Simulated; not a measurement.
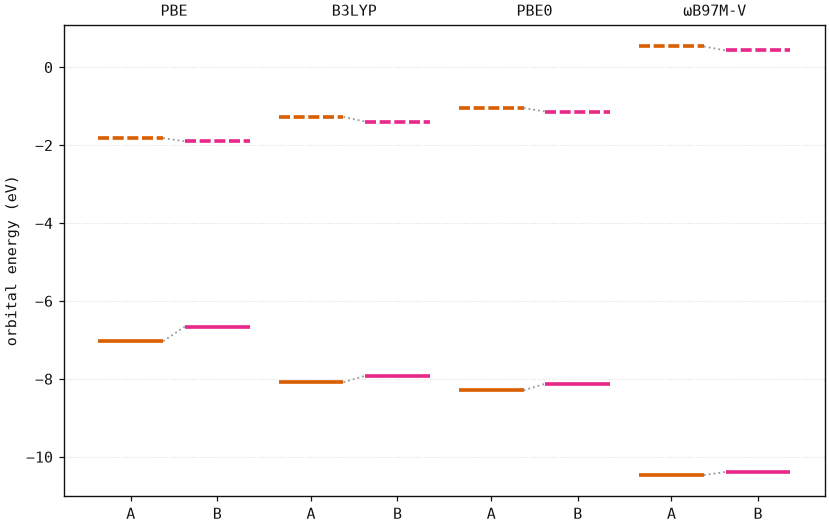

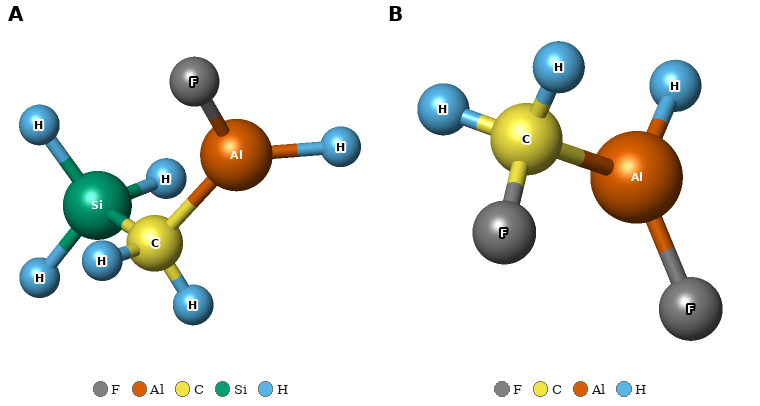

One change: A, CH₆AlFSi (SMILES [F][AlH][CH2][SiH3]), becomes B, CH₃AlF₂ (SMILES F[CH2][AlH][F]). SiH₃ on C is replaced by F. HOMO (solid) and LUMO (dashed) computed in def2-TZVPP at PBE0-D4/def2-TZVP geometries, both minima by their frequencies, gas phase. Empty levels above zero depend strongly on the basis.

What does the change do to HOMO and LUMO?

PBE: the HOMO rises by 0.38 eV, the LUMO falls by 0.08 eV, and the separation goes from 5.21 to 4.76 eV. B3LYP: the HOMO rises by 0.17 eV, the LUMO falls by 0.12 eV, and the separation goes from 6.81 to 6.53 eV. PBE0: the HOMO rises by 0.17 eV, the LUMO falls by 0.09 eV, and the separation goes from 7.25 to 6.98 eV. ωB97M-V: the HOMO rises by 0.08 eV, the LUMO falls by 0.10 eV, and the separation goes from 11.00 to 10.82 eV.

Do the functionals agree on the effect?

They agree on the direction for both levels; the HOMO shift lies between 0.08 and 0.38 eV and the LUMO shift between −0.12 and −0.08 eV, while the separations themselves differ by up to 6.1 eV between functionals.

Known limits of this run: one conformer of each flexible molecule.
